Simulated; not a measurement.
# Si3Ru: from a guess to a relaxed structure

The task: take a trial cell of Si3Ru to zero force and stress.

Computed with an electronic-structure code (DFT PBE, scalar-relativistic, plane waves, PAW, unless a step's input says otherwise).

## 1. The system as given

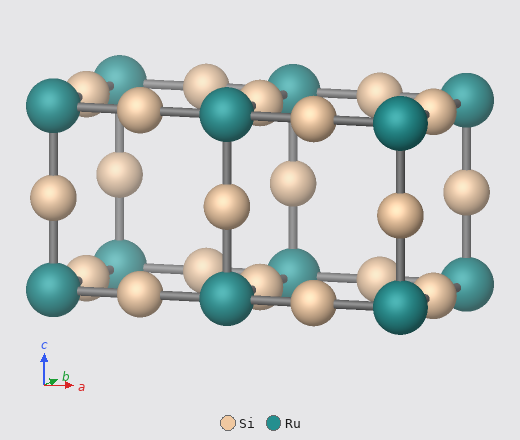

Start, viewed slightly off an axis; silicon light orange, ruthenium teal. 2×1×1 cells are drawn. Atoms on the faces are drawn again on the opposite ones.

As a file:

```
CELL_PARAMETERS angstrom
4.05993 0.00000 0.00000
0.00000 4.05993 0.00000
0.00000 0.00000 4.05993
ATOMIC_POSITIONS crystal
Si 0.50000 0.00000 0.00000
Si 0.00000 0.50000 0.00000
Si 0.00000 0.00000 0.50000
Ru 0.00000 0.00000 0.00000
```

Recipe of the guess: species swapped into a database cell of Cu3N (Pm-3m, No. 221), with Si on the Cu sites and Ru on the N sites. Lengths come from tabulated atomic sizes and are only a guess.

## 2. The guess as it stands, on a coarse mesh

Input file input.yaml:

```yaml
crystal:
  lattice:
    - [4.05992933, 0.0, 0.0]
    - [0.0, 4.05992933, 0.0]
    - [0.0, 0.0, 4.05992933]
  atoms:
    - { symbol: Si, position: [0.5, 0.0, 0.0] }
    - { symbol: Si, position: [0.0, 0.5, 0.0] }
    - { symbol: Si, position: [0.0, 0.0, 0.5] }
    - { symbol: Ru, position: [0.0, 0.0, 0.0] }
basis:
  ecutwfc: 420
kpoints:
  mp_grid: { grid: [4, 4, 4] }
hamiltonian:
  xc: pbe
scf:
  occupations: { method: gaussian, width: 0.1 }
  lower_state_search: "off"
output:
  forces: true
  stress: true
  eigenvalues: true
```

The run is started by

```sh
$ dft run input.yaml --threads 1 --pin off --max-ram 2560MiB --backend cpu --events-out ev --progress --plain --runs-dir out
```

The program printed (excerpt; [...] marks lines left out):

```text
Warning: RAYON_NUM_THREADS=1 ignored (pool sized by the plan → 1); use --threads N
[...]
Pseudopotentials: kind: paw
Pseudopotential: Si, paw, valence charge 4, recommended cutoff 420 eV (normal), Si.paw
Pseudopotential: Ru, paw, valence charge 16, recommended cutoff 420 eV (normal), Ru.paw
Functional definition: PBE
[...]
Crystal: 4 atoms, lattice volume = 66.920 Å³
Basis set: ecut = 420 eV, 1357 PW (Γ), exchange–correlation on 60×60×60 points (8 copies of the dense FFT grid, shifted against one another)
Bands: 18, of which v1, the nominal top of the filled ones, is band 14 counted from 1 (13 counted from 0)
Symmetry: 48 space group operations
Space group: Pm-3m (ITA 221), of the structure as read, at distance tolerance 4.1e-5 Å
[...]
E sigma→0 (E₀):  -7778.873797 eV
Entropy (-TS):   -0.013942 eV (-3.486 meV/atom)
Fermi energy:    11.929398 eV
[...]
--- Forces (eV/Å), atoms counted from 1 ---
  atom   1  Si     0.00000000     0.00000000    -0.00000000
  atom   2  Si    -0.00000000     0.00000000     0.00000000
  atom   3  Si    -0.00000000     0.00000000    -0.00000000
  atom   4  Ru    -0.00000000     0.00000000    -0.00000000
[...]
--- Stress (GPa, compression-positive) ---
       64.365877       0.000000       0.000000
       -0.000000      64.365877       0.000000
        0.000000       0.000000      64.365877
  P = ⅓ Tr σ = 64.3659 GPa (643.659 kbar)
--- Band table (eV; the first three rows and the last of 10) ---
  k-point 0: bands = ["-62.5114", "-32.8998", "-32.8998", "-32.8998", "-1.3276", "2.1305", "2.1305", "6.2769", "6.2769", "6.2769", "7.7264", "7.7264", "7.7264", "12.2027", "12.2027", "13.4352", "13.4352", "13.4352"]
[...]
```

Wall time 1.3 s (1 thread of Intel Xeon Platinum 8259CL at 2.50GHz (Skylake/Cascade Lake), shared host); peak memory 0.36 GiB.

From the probe: pressure 64.4 GPa, largest force 0.00 eV/Å, gap on this mesh none (metal). A cheap, loose relaxation comes first.

## 3. Rough relaxation on the coarse mesh

Edit input.yaml of step 2 so:

```diff
@@ -23 +23,6 @@
   eigenvalues: true
+relax:
+  adjacent_minimum: "off"
+  f_tol: 0.04
+  max_steps: 70
+  cell: { stress_tol: 0.4 }
```

The run is started by

```sh
$ dft run input.yaml --threads 1 --pin off --max-ram 2560MiB --backend cpu --events-out ev --progress --plain --runs-dir out
```

The program printed:

```text
Warning: RAYON_NUM_THREADS=1 ignored (pool sized by the plan → 1); use --threads N
Engine: dft, x86_64-unknown-linux-gnu
[... 4 set-up lines as earlier in the session ...]
  parameter kappa = 0.804
  parameter beta = 0.06672455060314922
  exchange = pbe_x(kappa = kappa, mu = beta*pi^2/3)
  correlation = pbe_c(beta = beta)
Crystal: 4 atoms, lattice volume = 66.920 Å³
Basis set: ecut = 420 eV, 1357 PW (Γ), exchange–correlation on 60×60×60 points (8 copies of the dense FFT grid, shifted against one another)
Bands: 18, of which v1, the nominal top of the filled ones, is band 14 counted from 1 (13 counted from 0)
[... 2 set-up lines as earlier in the session ...]
k-points: 10 of 64
Non-local potential: Si, projectors of the file, l = 0: 2, l = 1: 2, l = 2: 2
Non-local potential: Ru, projectors of the file, l = 0: 3, l = 1: 2, l = 2: 2, l = 3: 1
PAW form: soft (Blöchl's): semilocal exchange-correlation on the pseudo side does not see the compensation charge
PAW one-centre angular grid: Si, 110 points (default); XC on 64 Gauss nodes
PAW one-centre angular grid: Ru, 590 points (default); XC on 64 Gauss nodes
Initial density: superposition of atomic densities (neutral atoms: chi_scale 0, normalization atom), corrected by the library's trained network
Initial wavefunctions: pseudopotential atomic-orbital guess
Functional: x = pbe(κ = 0.804, μ = 0.2195149727645171), c = pbe(β = 0.06672455060314922)
SCF iter   1: F=—  HF=-7778.905700 eV  |F-HF|=—  |Δ(HF+E_count)|=         —  Δρ=1.10e-2  dr2=7.92e-2  ethr=1.77e-3  ⟨swp⟩=6.8  Hψ=1070  notcnv=0
preconditioner: auto → Resta (q_TF=auto, 2.360 Å⁻¹)  ε∞=7.0  [insulator: Δε(μ)=0.113 eV  Ē_g=8.254 eV  σ=0.100 eV  W_gap=0.58  n_scr=18 (ndim 8)  ℏωp=20.3 eV  f_vac=0.000  D(μ)=2.11/eV (n_scr^D=18)  ε∞_Penn≈7.0]
SCF iter   2: F=—  HF=-7778.884153 eV  |F-HF|=—  |Δ(HF+E_count)|=   2.15e-2  Δρ=4.83e-3  dr2=2.13e-2  ethr=2.83e-4  ⟨swp⟩=2.3  Hψ=377  notcnv=0
SCF iter   3: F=—  HF=-7778.880108 eV  |F-HF|=—  |Δ(HF+E_count)|=   4.05e-3  Δρ=2.83e-3  dr2=5.45e-3  ethr=7.60e-5  ⟨swp⟩=2.6  Hψ=278  notcnv=0
SCF iter   4: F=—  HF=-7778.880399 eV  |F-HF|=—  |Δ(HF+E_count)|=   2.91e-4  Δρ=1.13e-3  dr2=8.29e-4  ethr=1.95e-5  ⟨swp⟩=2.2  Hψ=306  notcnv=0
SCF iter   5: F=—  HF=-7778.880704 eV  |F-HF|=—  |Δ(HF+E_count)|=   3.05e-4  Δρ=2.31e-4  dr2=4.27e-5  ethr=2.96e-6  ⟨swp⟩=2.1  Hψ=308  notcnv=0
SCF iter   6: F=—  HF=-7778.880766 eV  |F-HF|=—  |Δ(HF+E_count)|=   6.25e-5  Δρ=5.53e-5  dr2=2.72e-6  ethr=1.53e-7  ⟨swp⟩=2.4  Hψ=321  notcnv=0
SCF iter   7: F=-7778.880768 eV  HF=-7778.880768 eV  |F-HF|=3.42e-8  |Δ(HF+E_count)|=   1.47e-6  Δρ=6.62e-6  dr2=5.95e-8  ethr=3.57e-10  ⟨swp⟩=4.8  Hψ=1023  notcnv=0
SCF 1 converged in 7 iterations: F = -7778.880768 eV  dr2 = 5.95e-8
relax step   1: F+E_penalty+E_count = -7778.88076794 eV  Δ(F+E_penalty+E_count) = +0.000e0 eV  max|allowed force component| = 1.206e-29 eV/Å  Δτ_max = 0.0000 Å  P = +64.366 GPa  Ω = 66.920 Å³  (7 SCF iters, dr2 threshold 1.00e-7 eV, accepted)
Crystal: 4 atoms, lattice volume = 77.192 Å³
Basis set: ecut = 420 eV, 1503 PW (Γ), exchange–correlation on 60×60×60 points (8 copies of the dense FFT grid, shifted against one another)
Initial density: handed on by an earlier stage of this run
Initial wavefunctions: those handed on with the density
iter 1 solved again at ethr=1.50e-3 eV; its pass at ethr=3.10e-3 eV (dr2=4.21e-1 eV) is discarded
SCF iter   1: F=—  HF=-7781.852965 eV  |F-HF|=—  |Δ(HF+E_count)|=         —  Δρ=1.67e-2  dr2=4.19e-1  ethr=1.50e-3  ⟨swp⟩=1.0  Hψ=1213  notcnv=0
preconditioner: auto → LDOS  [metal: Δε(μ)=0.068 eV  Ē_g=7.341 eV  σ=0.100 eV  W_gap=0.37  n_scr=18 (ndim 8)  ℏωp=18.9 eV  f_vac=0.046  D(μ)=6.52/eV (n_scr^D=80)  β→1.0]
SCF iter   2: F=—  HF=-7781.805275 eV  |F-HF|=—  |Δ(HF+E_count)|=   4.77e-2  Δρ=9.69e-3  dr2=1.30e-1  ethr=1.50e-3  ⟨swp⟩=1.8  Hψ=196  notcnv=0
SCF iter   3: F=—  HF=-7781.794121 eV  |F-HF|=—  |Δ(HF+E_count)|=   1.12e-2  Δρ=3.81e-3  dr2=2.24e-2  ethr=4.64e-4  ⟨swp⟩=1.8  Hψ=198  notcnv=0
SCF iter   4: F=—  HF=-7781.793051 eV  |F-HF|=—  |Δ(HF+E_count)|=   1.07e-3  Δρ=9.47e-4  dr2=9.65e-4  ethr=8.00e-5  ⟨swp⟩=2.1  Hψ=255  notcnv=0
SCF iter   5: F=—  HF=-7781.795456 eV  |F-HF|=—  |Δ(HF+E_count)|=   2.41e-3  Δρ=5.66e-4  dr2=2.91e-4  ethr=3.45e-6  ⟨swp⟩=2.2  Hψ=315  notcnv=0
SCF iter   6: F=—  HF=-7781.796992 eV  |F-HF|=—  |Δ(HF+E_count)|=   1.54e-3  Δρ=1.46e-4  dr2=2.66e-5  ethr=1.04e-6  ⟨swp⟩=2.4  Hψ=291  notcnv=0
SCF iter   7: F=—  HF=-7781.797122 eV  |F-HF|=—  |Δ(HF+E_count)|=   1.30e-4  Δρ=6.29e-5  dr2=3.39e-6  ethr=9.49e-8  ⟨swp⟩=2.4  Hψ=283  notcnv=0
SCF iter   8: F=-7781.797136 eV  HF=-7781.797136 eV  |F-HF|=1.50e-7  |Δ(HF+E_count)|=   1.38e-5  Δρ=1.71e-5  dr2=2.91e-7  ethr=1.43e-9  ⟨swp⟩=4.8  Hψ=950  notcnv=0
SCF 2 converged in 8 iterations: F = -7781.797136 eV  dr2 = 2.91e-7
relax step   2: F+E_penalty+E_count = -7781.79713624 eV  Δ(F+E_penalty+E_count) = -2.916e0 eV  max|allowed force component| = 2.482e-30 eV/Å  Δτ_max = 0.0000 Å  P = +30.107 GPa  Ω = 77.192 Å³  energy of the carried Pulay correction = -2.989e-3 eV  (8 SCF iters, dr2 threshold 4.00e-7 eV, accepted)
Crystal: 4 atoms, lattice volume = 88.464 Å³
Basis set: ecut = 420 eV, 1743 PW (Γ), exchange–correlation on 60×60×60 points (8 copies of the dense FFT grid, shifted against one another)
iter 1 solved again at ethr=1.20e-3 eV; its pass at ethr=3.10e-3 eV (dr2=3.35e-1 eV) is discarded
SCF iter   1: F=—  HF=-7783.166924 eV  |F-HF|=—  |Δ(HF+E_count)|=         —  Δρ=1.34e-2  dr2=3.31e-1  ethr=1.20e-3  ⟨swp⟩=1.0  Hψ=1179  notcnv=0
preconditioner: auto → LDOS  [metal: Δε(μ)=0.016 eV  Ē_g=6.581 eV  σ=0.100 eV  W_gap=0.09  n_scr=18 (ndim 8)  ℏωp=17.7 eV  f_vac=0.066  D(μ)=9.44/eV (n_scr^D=122)  β→1.0]
SCF iter   2: F=—  HF=-7783.142686 eV  |F-HF|=—  |Δ(HF+E_count)|=   2.42e-2  Δρ=9.69e-3  dr2=1.63e-1  ethr=1.18e-3  ⟨swp⟩=1.5  Hψ=185  notcnv=0
SCF iter   3: F=—  HF=-7783.132373 eV  |F-HF|=—  |Δ(HF+E_count)|=   1.03e-2  Δρ=3.70e-3  dr2=3.02e-2  ethr=5.83e-4  ⟨swp⟩=1.3  Hψ=183  notcnv=0
SCF iter   4: F=—  HF=-7783.131717 eV  |F-HF|=—  |Δ(HF+E_count)|=   6.56e-4  Δρ=1.18e-3  dr2=1.34e-3  ethr=1.08e-4  ⟨swp⟩=2.0  Hψ=230  notcnv=0
SCF iter   5: F=—  HF=-7783.135001 eV  |F-HF|=—  |Δ(HF+E_count)|=   3.28e-3  Δρ=7.09e-4  dr2=5.38e-4  ethr=4.80e-6  ⟨swp⟩=2.1  Hψ=297  notcnv=0
SCF iter   6: F=—  HF=-7783.135768 eV  |F-HF|=—  |Δ(HF+E_count)|=   7.67e-4  Δρ=2.11e-4  dr2=5.00e-5  ethr=1.92e-6  ⟨swp⟩=2.1  Hψ=291  notcnv=0
SCF iter   7: F=—  HF=-7783.136139 eV  |F-HF|=—  |Δ(HF+E_count)|=   3.71e-4  Δρ=6.29e-5  dr2=3.99e-6  ethr=1.78e-7  ⟨swp⟩=2.0  Hψ=287  notcnv=0
SCF iter   8: F=—  HF=-7783.136148 eV  |F-HF|=—  |Δ(HF+E_count)|=   8.68e-6  Δρ=2.33e-5  dr2=7.02e-7  ethr=1.43e-8  ⟨swp⟩=2.0  Hψ=280  notcnv=0
SCF iter   9: F=-7783.136149 eV  HF=-7783.136149 eV  |F-HF|=2.92e-7  |Δ(HF+E_count)|=   1.12e-6  Δρ=1.10e-5  dr2=1.01e-7  ethr=1.43e-9  ⟨swp⟩=5.9  Hψ=810  notcnv=0
SCF 3 converged in 9 iterations: F = -7783.136149 eV  dr2 = 1.01e-7
relax step   3: F+E_penalty+E_count = -7783.13614895 eV  Δ(F+E_penalty+E_count) = -1.339e0 eV  max|allowed force component| = 1.813e-31 eV/Å  Δτ_max = 0.0000 Å  P = +9.997 GPa  Ω = 88.464 Å³  energy of the carried Pulay correction = -5.818e-3 eV  (9 SCF iters, dr2 threshold 4.00e-7 eV, accepted)
[... 13 lines left out ...]
relax step   4: F+E_penalty+E_count = -7783.38590905 eV  Δ(F+E_penalty+E_count) = -2.498e-1 eV  max|allowed force component| = 3.040e-31 eV/Å  Δτ_max = 0.0000 Å  P = +2.088 GPa  Ω = 95.374 Å³  energy of the carried Pulay correction = -7.362e-3 eV  (8 SCF iters, dr2 threshold 4.00e-7 eV, accepted)
[... 11 lines left out ...]
relax step   5: F+E_penalty+E_count = -7783.39995224 eV  Δ(F+E_penalty+E_count) = -1.404e-2 eV  max|allowed force component| = 2.880e-30 eV/Å  Δτ_max = 0.0000 Å  P = -0.100 GPa  Ω = 97.769 Å³  energy of the carried Pulay correction = -7.867e-3 eV  (6 SCF iters, dr2 threshold 4.00e-7 eV, accepted)
[... 12 lines left out ...]
relax step   6: F+E_penalty+E_count = -7783.46536623 eV  Δ(F+E_penalty+E_count) = -6.541e-2 eV  max|allowed force component| = 2.856e-31 eV/Å  Δτ_max = 0.0000 Å  P = +0.970 GPa  Ω = 97.769 Å³  stress off target by 9.70e-1 GPa  SCF on the basis re-selected at this cell (its energy is not comparable with the rows above)  (7 SCF iters)
[... 10 lines left out ...]
relax step   7: F+E_penalty+E_count = -7783.46900678 eV  Δ(F+E_penalty+E_count) = -3.641e-3 eV  max|allowed force component| = 7.457e-31 eV/Å  Δτ_max = 0.0000 Å  P = +0.126 GPa  Ω = 98.902 Å³  energy of the carried Pulay correction = -1.996e-4 eV  (5 SCF iters, dr2 threshold 4.00e-7 eV, accepted)
iter 1 solved again at ethr=2.62e-7 eV; its pass at ethr=3.10e-3 eV (dr2=7.34e-5 eV) is discarded
SCF iter   1: F=—  HF=-7783.469025 eV  |F-HF|=—  |Δ(HF+E_count)|=         —  Δρ=2.37e-5  dr2=3.58e-7  ethr=2.62e-7  ⟨swp⟩=3.5  Hψ=1477  notcnv=0
preconditioner: auto → LDOS  [metal: Δε(μ)=0.053 eV  Ē_g=6.050 eV  σ=0.100 eV  W_gap=0.28  n_scr=18 (ndim 8)  ℏωp=16.7 eV  f_vac=0.048  D(μ)=9.68/eV (n_scr^D=122)  β→1.0]
SCF iter   2: F=—  HF=-7783.469209 eV  |F-HF|=—  |Δ(HF+E_count)|=   1.84e-4  Δρ=1.01e-5  dr2=1.55e-7  ethr=1.28e-9  ⟨swp⟩=2.0  Hψ=306  notcnv=0
SCF iter   3: F=—  HF=-7783.469209 eV  |F-HF|=—  |Δ(HF+E_count)|=   1.01e-7  Δρ=3.50e-6  dr2=3.53e-8  ethr=5.53e-10  ⟨swp⟩=2.1  Hψ=250  notcnv=0
SCF iter   4: F=—  HF=-7783.469209 eV  |F-HF|=—  |Δ(HF+E_count)|=   6.63e-9  Δρ=2.52e-6  dr2=1.30e-8  ethr=1.26e-10  ⟨swp⟩=2.2  Hψ=276  notcnv=0
SCF iter   5: F=-7783.469209 eV  HF=-7783.469209 eV  |F-HF|=6.52e-10  |Δ(HF+E_count)|=  3.66e-10  Δρ=9.11e-7  dr2=1.37e-9  ethr=9.14e-12  ⟨swp⟩=3.1  Hψ=673  notcnv=0
SCF 8 converged in 5 iterations: F = -7783.469209 eV  dr2 = 1.37e-9
relax step   8: F+E_penalty+E_count = -7783.46920941 eV  Δ(F+E_penalty+E_count) = -2.026e-4 eV  max|allowed force component| = 2.036e-31 eV/Å  Δτ_max = 0.0000 Å  P = +0.123 GPa  Ω = 98.902 Å³  stress off target by 1.23e-1 GPa  SCF on the basis re-selected at this cell (its energy is not comparable with the rows above)  (5 SCF iters)
basis re-selected at this cell: Δ(F+E_penalty+E_count) = -2.026e-4 eV, ΔP = -0.004 GPa vs the last step (what re-selecting the basis moved, of the pressure what is left beyond the Pulay correction that the steps carried, after the strain that the cell walked since its last selection, with what the two solves' SCF thresholds leave and, on support functions, any second-order correction that the steps lacked; it is no measure of the basis error at this ecutwfc). This SCF's stress stands 1.23e-1 GPa from its target on what of the cell is left free (relax.cell.stress_tol is 4.00e-1 GPa) and its largest allowed force component is 2.04e-31 eV/Å (relax.f_tol is 4.00e-2 eV/Å): within both
SCF converged after 5 iterations
Free energy (F): -7783.469209 eV
Harris-Foulkes:  -7783.469209 eV  (|F-HF|=6.52e-10)
Internal energy: -7783.420808 eV  (E = F + TS)
E sigma→0 (E₀):  -7783.445009 eV
Entropy (-TS):   -0.048402 eV (-12.100 meV/atom)
Fermi energy:    6.802133 eV
--- Per-component energies (eV) ---
  E_band       = -318.583545
  E_kinetic    = 629.941531
  E_local      = -3225.744994  (includes V_loc(G=0)·N_el)
  E_nonlocal   = 420.460628
  E_hartree    = 1229.945570
  E_xc         = -353.315131
  E_vxc        = -375.435123  (∫ρ·V_xc dr)
  E_paw        = -4997.426519  (= ΣΔE_a)
  E_vpaw       = -227.698782  (= ΣTr[D̂ρ^β])
  E_aug_tail   = -0.000166  (compensation charges beyond the density's cutoff)
  E_ewald      = -1487.281727
  E_smearing   = -0.048402  (= −TS)
  E_closure    = 0.000000  (closes the sum)
  Σ components = -7783.469209   (vs F -7783.469209, Δ=0.00e0)
--- Forces (eV/Å), atoms counted from 1 ---
  atom   1  Si    -0.00000000     0.00000000     0.00000000
  atom   2  Si     0.00000000     0.00000000     0.00000000
  atom   3  Si     0.00000000     0.00000000     0.00000000
  atom   4  Ru    -0.00000000    -0.00000000     0.00000000
  max |Σ_I F_I| component: 6.97e-31 eV/Å
--- Stress (GPa, compression-positive) ---
        0.122623      -0.000000      -0.000000
       -0.000000       0.122623      -0.000000
       -0.000000      -0.000000       0.122623
  P = ⅓ Tr σ = 0.1226 GPa (1.226 kbar)
--- Band table (eV; the first three rows and the last of 10) ---
  k-point 0: bands = ["-66.8044", "-36.8937", "-36.8937", "-36.8937", "-4.0011", "-1.0975", "-1.0975", "3.3537", "3.3537", "3.3537", "3.5970", "3.5970", "3.5970", "6.7066", "6.7066", "8.0073", "8.0073", "8.0073"]
  k-point 1: bands = ["-66.8042", "-36.8958", "-36.8937", "-36.8937", "-3.6601", "-1.1598", "-1.0435", "2.3617", "2.8665", "2.8665", "3.3693", "4.1194", "4.1194", "6.6584", "6.9278", "7.3972", "8.2621", "8.2621"]
  k-point 2: bands = ["-66.8040", "-36.8979", "-36.8937", "-36.8937", "-3.1801", "-1.3945", "-0.9873", "1.5783", "2.6324", "2.6324", "3.3850", "4.3920", "4.3920", "6.5156", "6.5529", "7.0387", "8.6020", "8.6020"]
  k-point 9: bands = ["-66.8033", "-36.8979", "-36.8979", "-36.8979", "-0.6313", "-0.6313", "-0.6313", "0.8984", "1.5931", "1.5931", "1.5931", "1.7487", "1.7487", "6.9636", "6.9636", "6.9636", "8.7429", "10.9374"]
--- Relaxed structure (6 steps of the walk, 6 accepted, 2 SCFs on fresh bases) ---
  F+E_penalty+E_count = -7783.46920941 eV   max|allowed force component| = 2.036e-31 eV/Å   (the final SCF, on the basis selected at the relaxed cell)
  cell:  # Å, volume = 98.9015 Å³
    - [4.624530632734041, -3.338278570271209e-33, -3.402476235084116e-33]
    - [-4.365441207277735e-33, 4.624530632734041, 0.0]
    - [-2.3753135980775907e-33, 0.0, 4.624530632734041]
  atoms:
    - { symbol: Si, position: [0.5, 8.1434415949914e-34, -1.5812507951441424e-35] }
    - { symbol: Si, position: [-1.921219716099907e-33, 0.5, -7.906253975719944e-35] }
    - { symbol: Si, position: [-1.446844477556718e-33, -1.0278130168436017e-34, 0.5] }
    - { symbol: Ru, position: [4.055908289544266e-33, -5.455315243246658e-34, -3.0043765107735224e-34] }
```

Run time: 11 s. Hardware: 1 thread of Intel Xeon Platinum 8259CL at 2.50GHz (Skylake/Cascade Lake), shared host; peak memory 0.41 GiB.

Step by step:

```csv
step,energy from step 1 (eV/cell),largest force component (eV/Å),pressure (GPa),volume (Å³)
1,0.0000,0.0000,64.37,66.92
2,-2.9164,0.0000,30.11,77.19
3,-4.2554,0.0000,10.00,88.46
4,-4.5051,0.0000,2.09,95.37
5,-4.5192,0.0000,-0.10,97.77
6,-4.5846,0.0000,0.97,97.77
7,-4.5882,0.0000,0.13,98.90
8,-4.5884,0.0000,0.12,98.90
```

Step 1 is the start. Steps 6, 8 each repeat the geometry before them on a plane-wave basis chosen anew, so the energy can jump there without any move.

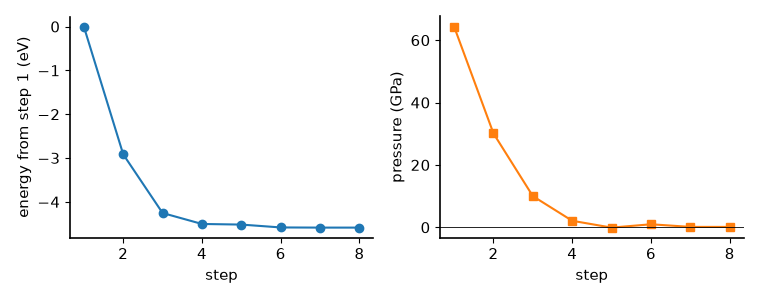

Energy and pressure along the relaxation.

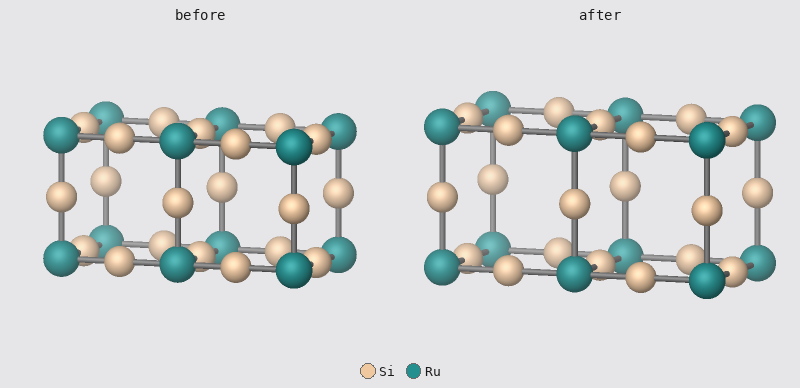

The structure before (left) and after (right) the relaxation, drawn at the same scale.

|  | before | after | change |
| --- | --- | --- | --- |
| a (Å) | 4.060 | 4.625 | +13.9 % |
| b (Å) | 4.060 | 4.625 | +13.9 % |
| c (Å) | 4.060 | 4.625 | +13.9 % |
| volume (Å³/atom) | 16.73 | 24.73 | +47.8 % |
| shortest distance (Å) | 2.030 | 2.312 | +13.9 % |
| space group (0.01 Å) | Pm-3m | Pm-3m | same |

The run keeps the 48 symmetry operations of the start, so it could not have lowered the symmetry.

## 4. Spin check on a coarse mesh

Input file input.yaml:

```yaml
crystal:
  lattice:
    - [4.6245306327, 0.0, 0.0]
    - [0.0, 4.6245306327, 0.0]
    - [0.0, 0.0, 4.6245306327]
  atoms:
    - { symbol: Si, position: [0.5, 0.0, 0.0] }
    - { symbol: Si, position: [0.0, 0.5, 0.0] }
    - { symbol: Si, position: [0.0, 0.0, 0.5] }
    - { symbol: Ru, position: [0.0, 0.0, 0.0], spin: 1.0 }
basis:
  ecutwfc: 420
kpoints:
  mp_grid: { grid: [4, 4, 4] }
hamiltonian:
  xc: pbe
scf:
  occupations: { method: gaussian, width: 0.1 }
  lower_state_search: "off"
output:
  forces: true
  stress: true
  eigenvalues: true
  populations: true
magnetization:
  spin_polarized: true
```

The run is started by

```sh
$ dft run input.yaml --threads 1 --pin off --max-ram 2560MiB --backend cpu --events-out ev --progress --plain --runs-dir out
```

The program printed (excerpt; [...] marks lines left out):

```text
[...]
SCF converged after 16 iterations
Magnetization: 1.9521 μB (14.9760 up, 13.0240 down)
Absolute magnetization: 1.9640 μB (∫|ρ↑−ρ↓|, with the PAW one-centre terms)
Spin contamination: 0.0055 ħ² per cell (⟨S²⟩ above its minimum at these occupations)
[...]
  k-point 0 ↑: bands = ["-66.9020", "-37.0078", "-37.0078", "-37.0078", "-4.1554", "-1.2289", "-1.2289", "3.2477", "3.2477", "3.2477", "3.4687", "3.4687", "3.4687", "6.4902", "6.4902", "7.7284", "7.7284", "7.7284", "8.5213"]
[...]
--- Löwdin populations: 4 sites ---
  site symbol       q [e]    m [muB]
     0     Si      3.8953     0.4572
     1     Si      3.8953     0.4572
     2     Si      3.8953     0.4572
     3     Ru     16.0749     0.5399
  spilling = 0.008542 (of n_electrons = 28.000000)
```

Run time: 4.1 s. Hardware: 1 thread of Intel Xeon Platinum 8259CL at 2.50GHz (Skylake/Cascade Lake), shared host; peak memory 0.4 GiB.

By site:

| atom | moment in the atom's sphere (μB) | Löwdin electrons |
| --- | --- | --- |
| Si1 | 0.13 | 3.90 |
| Si2 | 0.13 | 3.90 |
| Si3 | 0.13 | 3.90 |
| Ru4 | 0.55 | 16.08 |

The Löwdin counts miss 0.24 of the 28 electrons, which the atomic orbitals do not span, so they are no charges.

The same cell is solved with trial moments on Ru. The largest site moment that stays is 0.55 μB and the cell's total 1.95 μB. The workflow keeps spin only above 0.25 μB on a site, so spin is kept from here on.

(Part 1 of 2 ends here.)
